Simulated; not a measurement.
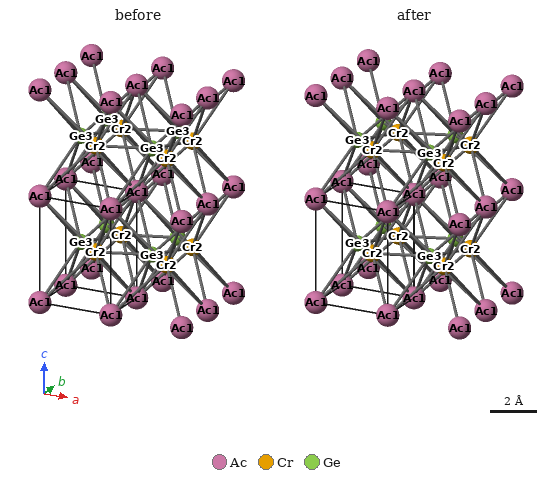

The structure of crystalline AcCrGe (built on the BaPtSb type) (coarse preliminary run) before (left) and after (right) a relaxation, at one scale.

The picture is a ball-and-stick view of the cell of the calculation, repeated 2 × 2 × 2 with one cell outlined, seen slightly off an axis.

All numbers below come from an electronic-structure code, DFT LDA, scalar-relativistic, plane waves, PAW.

The input:
```yaml
crystal:
  lattice:
    - [4.3686575614, 1.0e-10, 0.0]
    - [-2.1843287807, 3.7833684286, 0.0]
    - [0.0, 0.0, 4.7048563463]
  atoms:
    - { symbol: Ac, position: [0.0, 0.0, 0.0] }
    - { symbol: Cr, position: [0.6666666667, 0.3333333333, 0.5], spin: 3.32 }
    - { symbol: Ge, position: [0.3333333333, 0.6666666667, 0.5] }
basis:
  ecutwfc: 600
  ecutrho_ratio: 5
kpoints:
  mp_grid: { grid: [6, 6, 4] }
hamiltonian:
  xc: lda
scf:
  occupations: { method: gaussian, width: 0.05 }
  lower_state_search: "off"
output:
  forces: true
  stress: true
  eigenvalues: true
  populations: true
magnetization:
  spin_polarized: true
relax:
  f_tol: 0.04
  max_steps: 40
  cell: { stress_tol: 0.4, fix: [volume] }
checkpoint:
  read: start.run
  write: ck
  compress: false
  write_wavefunctions: false
  write_every: 100000
```

**Summarise the run.**

No atom moves by more than 0.005 Å relative to the cell. The drawn cell changes at constant volume: a = b 4.369 → 4.428 Å (+1.3 %), c 4.705 → 4.581 Å (−2.6 %). Among the contacts that change: Cr2–Ge3 2.522 → 2.556 Å, Ac1–Cr2 3.449 → 3.432 Å, Ac1–Ge3 3.449 → 3.432 Å. The space group stays P-6m2 (No. 187). After 2 accepted moves (3 points after the start) the energy has fallen by 3.4 meV per atom. All forces vanish by symmetry, so only the cell relaxes. Pressure: −5.02 GPa at the start and −5.39 GPa at the end. The SCF was repeated once at an unchanged geometry on a basis and grid sized afresh for the cell, which shifted the energy by less than 0.05 meV per atom at most. The run took about 2.2 core-minutes on a shared host.
